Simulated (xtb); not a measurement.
**Energy and gradient calculation of CuH₂S₂ (charge −1)**

- system: CuH₂S₂, charge −1
- method: GFN1-xTB (xtb 6.7.1)

The geometry comes from this level: GFN2-xTB.

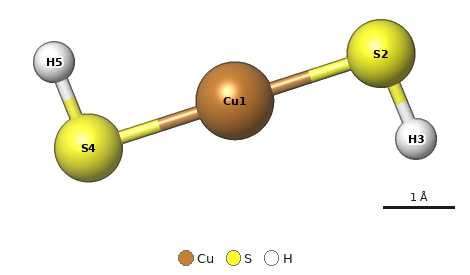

Fig. 1: The structure as given in the input (ball-and-stick view, seen at a tilt; atoms are numbered from 1 in the order of the input). Sticks mark near contacts. Bond lengths as drawn: Cu–S 2.19 Å and H–S 1.32 to 1.33 Å.

## Input (in.coord)
```
$coord angs
     0.0034100    -0.0059900    -0.0008600  Cu
    -0.0540100     0.0206400     2.1921800  S
     1.1670500     0.5212400     2.3116300  H
     0.0585700    -0.0329400    -2.1947300  S
    -1.1750200    -0.5029500    -2.3082100  H
$end
```

Machine: 1 thread of Intel Xeon @ 2.50GHz (Skylake/Cascade Lake), 64 GiB of memory available, shared host.

Launch command:
```bash
xtb in.coord -c -1 --gfn 1 --json --grad -P 1 | tee run.log
```

## What the program printed
```
* xtb version 6.7.1
   ID    Z sym.   atoms
    1   29 Cu     1
    2   16 S      2, 4
    3    1 H      3, 5

           -------------------------------------------------
          |                Calculation Setup                |
           -------------------------------------------------

          program call               : xtb in.coord -c -1 --gfn 1 --json --grad -P 1
          coordinate file            : in.coord
          omp threads                :                     1

           -------------------------------------------------
          |                 G F N 1 - x T B                 |
           -------------------------------------------------

      * Hamiltonian:
        H0-scaling (s, p, d)           1.850000    2.250000    2.000000
        zeta-weighting                 0.000000
      * Dispersion:
        s8                             2.400000
        a1                             0.630000
        a2                             5.000000
        s9                             0.000000
      * Repulsion:
        kExp                           1.500000
        rExp                           1.000000
      * Coulomb:
        alpha                          2.000000
        third order                    atomic
        anisotropic                    false
      * Halogen bond correction:
        rad-scale                      1.300000
        damping                        0.440000

          ...................................................
          :                      SETUP                      :
          :.................................................:
          :  # basis functions                  34          :
          :  # atomic orbitals                  31          :
          :  # shells                           13          :
          :  # electrons                        26          :
          :  # halogen bonds                     0          :
          :  max. iterations                   250          :
          :  Hamiltonian                  GFN1-xTB          :
          :  restarted?                      false          :
          :  GBSA solvation                  false          :
          :  PC potential                    false          :
          :  electronic temp.          300.0000000     K    :
          :  accuracy                    1.0000000          :
          :  -> integral cutoff          0.2500000E+02      :
          :  -> integral neglect         0.1000000E-07      :
          :  -> SCF convergence          0.1000000E-05 Eh   :
          :  -> wf. convergence          0.2000000E-04 e    :
          :  Broyden damping             0.4000000          :
          :  net charge                         -1          :
          :  unpaired electrons                  0          :
          ...................................................

 iter      E             dE          RMSdq      gap      omega  full diag
   1    -13.2656926 -0.132657E+02  0.832E+00    5.30       0.0  T
   2    -13.2793944 -0.137018E-01  0.507E+00    5.89       1.0  T
   3    -13.2799562 -0.561740E-03  0.826E-01    6.21       1.0  T
   4    -13.2803362 -0.380037E-03  0.283E-02    6.08       1.6  T
   5    -13.2803375 -0.132583E-05  0.904E-03    6.08       4.9  T
   6    -13.2803377 -0.145231E-06  0.280E-04    6.08     159.6  T
   7    -13.2803377 -0.865406E-10  0.622E-05    6.08     719.4  T
   8    -13.2803377 -0.437517E-11  0.114E-06    6.08   39318.9  T

   *** convergence criteria satisfied after 8 iterations ***

         #    Occupation            Energy/Eh            Energy/eV
      -------------------------------------------------------------
         1        2.0000           -0.6085118             -16.5584
       ...           ...                  ...                  ...
         7        2.0000           -0.2167876              -5.8991
         8        2.0000           -0.2167809              -5.8989
         9        2.0000           -0.2151211              -5.8537
        10        2.0000           -0.1959871              -5.3331
        11        2.0000           -0.1954606              -5.3188
        12        2.0000           -0.1936631              -5.2698
        13        2.0000           -0.1668967              -4.5415 (HOMO)
        14                          0.0565460               1.5387 (LUMO)
        15                          0.0687482               1.8707
        16                          0.0855500               2.3279
        17                          0.1011991               2.7538
        18                          0.1177398               3.2039
       ...                                ...                  ...
        31                          1.1436936              31.1215
      -------------------------------------------------------------
                  HL-Gap            0.2234427 Eh            6.0802 eV
             Fermi-level           -0.0551754 Eh           -1.5014 eV

 SCC (total)                   0 d,  0 h,  0 min,  0.007 sec
 SCC setup                      ...        0 min,  0.000 sec (  0.962%)
 Dispersion                     ...        0 min,  0.000 sec (  0.304%)
 classical contributions        ...        0 min,  0.000 sec (  0.159%)
 integral evaluation            ...        0 min,  0.002 sec ( 27.744%)
 iterations                     ...        0 min,  0.002 sec ( 28.296%)
 molecular gradient             ...        0 min,  0.003 sec ( 40.645%)
 printout                       ...        0 min,  0.000 sec (  1.744%)

         :::::::::::::::::::::::::::::::::::::::::::::::::::::
         ::                     SUMMARY                     ::
         :::::::::::::::::::::::::::::::::::::::::::::::::::::
         :: total energy             -13.252362988401 Eh    ::
         :: gradient norm              0.006175564744 Eh/a0 ::
         :: HOMO-LUMO gap              6.080185255414 eV    ::
         ::.................................................::
         :: SCC energy               -13.280337661458 Eh    ::
         :: -> electrostatic           0.129524129323 Eh    ::
         :: repulsion energy           0.029585675273 Eh    ::
         :: dispersion energy         -0.001611002216 Eh    ::
         :: halogen bond corr.         0.000000000000 Eh    ::
         :: add. restraining           0.000000000000 Eh    ::
         :: total charge              -1.000000000000 e     ::
         :::::::::::::::::::::::::::::::::::::::::::::::::::::

           -------------------------------------------------
          |                Property Printout                |
           -------------------------------------------------

    * Orbital Energies and Occupations

         #    Occupation            Energy/Eh            Energy/eV
      -------------------------------------------------------------
         1        2.0000           -0.6085118             -16.5584
         2        2.0000           -0.6034737             -16.4214
         3        2.0000           -0.3047726              -8.2933
         4        2.0000           -0.2990957              -8.1388
         5        2.0000           -0.2410946              -6.5605
         6        2.0000           -0.2216007              -6.0301
         7        2.0000           -0.2167876              -5.8991
         8        2.0000           -0.2167809              -5.8989
         9        2.0000           -0.2151211              -5.8537
        10        2.0000           -0.1959871              -5.3331
        11        2.0000           -0.1954606              -5.3188
        12        2.0000           -0.1936631              -5.2698
        13        2.0000           -0.1668967              -4.5415 (HOMO)
        14                          0.0565460               1.5387 (LUMO)
        15                          0.0687482               1.8707
        16                          0.0855500               2.3279
        17                          0.1011991               2.7538
        18                          0.1177398               3.2039
        19                          0.1750869               4.7644
        20                          0.1767288               4.8090
        21                          0.2256977               6.1415
        22                          0.2272274               6.1832
        23                          0.2274363               6.1889
        24                          0.2333825               6.3507
       ...                                ...                  ...
        31                          1.1436936              31.1215
      -------------------------------------------------------------
                  HL-Gap            0.2234427 Eh            6.0802 eV
             Fermi-level           -0.0551754 Eh           -1.5014 eV

  Mulliken/CM5 charges         n(s)   n(p)   n(d)
     1Cu   -0.25997 -0.12777   0.662  0.659  9.938
     2S    -0.44141 -0.57566   1.887  4.565 -0.010
     3H     0.07146  0.13955   0.929  0.000  0.000
     4S    -0.44169 -0.57583   1.887  4.565 -0.010
     5H     0.07161  0.13972   0.928  0.000  0.000

Wiberg/Mayer (AO) data.
largest (>0.10) Wiberg bond orders for each atom

 ---------------------------------------------------------------------------
     #   Z sym  total        # sym  WBO       # sym  WBO       # sym  WBO
 ---------------------------------------------------------------------------
     1  29 Cu   1.991 --     2 S    0.959     4 S    0.958
     2  16 S    1.975 --     3 H    0.962     1 Cu   0.959
     3   1 H    1.002 --     2 S    0.962
     4  16 S    1.974 --     5 H    0.962     1 Cu   0.958
     5   1 H    1.002 --     4 S    0.962
 ---------------------------------------------------------------------------

Topologies differ in total number of bonds
Writing topology from bond orders to xtbtopo.mol

 dipole moment from electron density (au)
     X       Y       Z
  -0.0096   0.0196   0.0041  total (Debye):    0.057

           -------------------------------------------------
          | TOTAL ENERGY              -13.252362988401 Eh   |
          | GRADIENT NORM               0.006175564744 Eh/α |
          | HOMO-LUMO GAP               6.080185255414 eV   |
           -------------------------------------------------

------------------------------------------------------------------------
------------------------------------------------------------------------
 total:
 *  cpu-time:     0 d,  0 h,  0 min,  0.014 sec
 * ratio c/w:     1.000 speedup
 SCF:
 *  cpu-time:     0 d,  0 h,  0 min,  0.007 sec
 * ratio c/w:     1.000 speedup
```

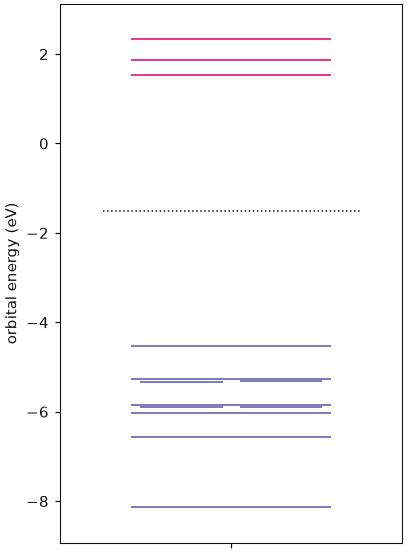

Fig. 2: Orbital energies near the frontier; the dotted line parts filled from empty levels, and levels within 0.02 eV of each other stand side by side. Highest filled −4.54 eV, lowest empty 1.54 eV, 6.08 eV apart.

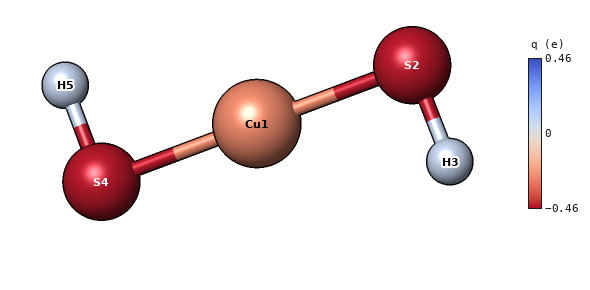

Fig. 3: Mulliken charges, as the colour of each atom (ball-and-stick view, seen at an oblique angle; atoms are numbered from 1 in the order of the input). By element: Cu −0.26, S −0.44 and H +0.07 e.

## Results in brief

- outcome: converged
- electrons treated: 26
- total energy: −13.252363 hartree
- dispersion energy: −0.001611 hartree
- basis functions: 34
- largest force: 0.166 eV/Å
- HOMO: −4.54 eV
- LUMO: 1.54 eV
- peak memory: 0.072 GiB
